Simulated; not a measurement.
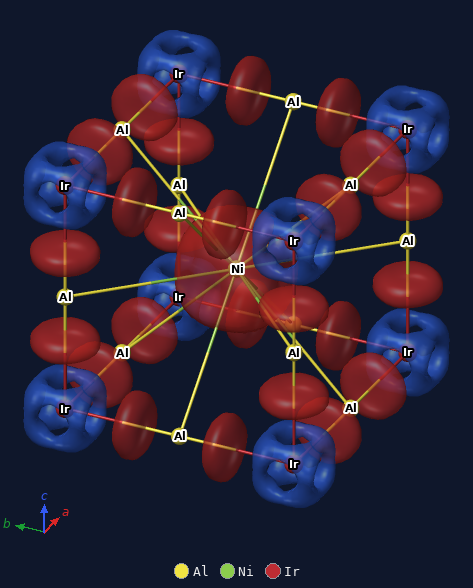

Figure. Al3NiIr. Isosurfaces of the magnetisation density (up minus down) at +0.004 (blue) and −0.004 e/Å³ (red), seen at an oblique angle. Sticks mark near contacts.

Space group Pm-3m; a structure generated by program, which may or may not match a known phase; spin-polarised.

Computed with DFT PBE, scalar-relativistic, plane waves, PAW.

Where is the spin, and how is it ordered?

Answer. The largest spin moments sit on Ni: −0.5 μB in one cell of 5 atoms: parallel main moments, as they must be, since the calculation's own cell holds one magnetic site. The cell of the calculation (5 atoms) carries 0.5 μB of net spin moment.

Time and hardware: the PBE cell relaxation behind this (5 atoms in its input) needed 47 s of wall time on one thread of Arm Neoverse V1, with a peak memory of 0.48 GiB. The host was shared, and the program was a development build.
